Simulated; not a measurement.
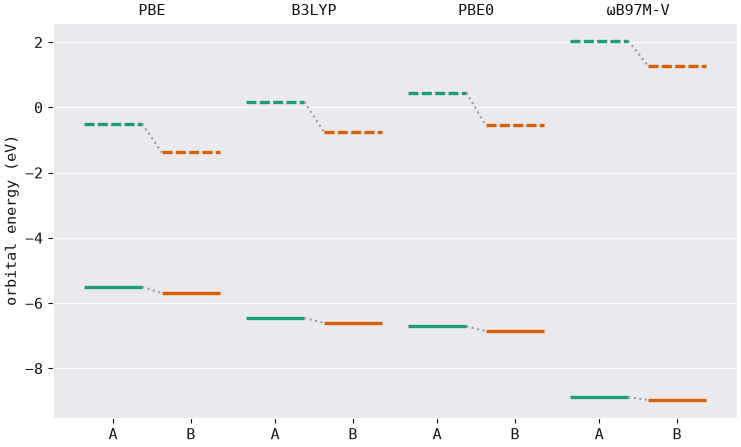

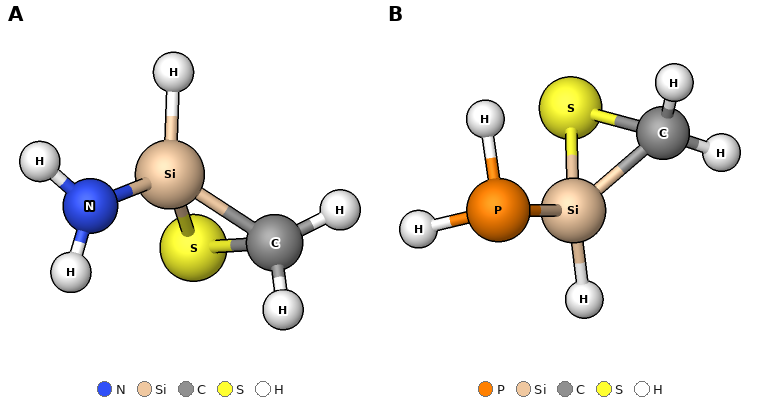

One change: A, CH₅NSSi (SMILES N[Si@H]1CS1), becomes B, CH₅PSSi (SMILES P[Si@@H]1CS1). NH₂ on Si is replaced by PH₂. HOMO (solid) and LUMO (dashed) computed in def2-TZVPP at PBE0-D4/def2-TZVP geometries, both minima by their frequencies, gas phase. Empty levels above zero depend strongly on the basis.

**What does the change do to HOMO and LUMO?**

PBE: the HOMO falls by 0.19 eV, the LUMO falls by 0.88 eV, and the separation goes from 5.00 to 4.31 eV. B3LYP: the HOMO falls by 0.15 eV, the LUMO falls by 0.91 eV, and the separation goes from 6.63 to 5.86 eV. PBE0: the HOMO falls by 0.15 eV, the LUMO falls by 1.01 eV, and the separation goes from 7.16 to 6.31 eV. ωB97M-V: the HOMO falls by 0.08 eV, the LUMO falls by 0.76 eV, and the separation goes from 10.93 to 10.25 eV.

**Do the functionals agree on the effect?**

They agree on the direction for both levels; the HOMO shift lies between −0.19 and −0.08 eV and the LUMO shift between −1.01 and −0.76 eV, while the separations themselves differ by up to 5.9 eV between functionals.
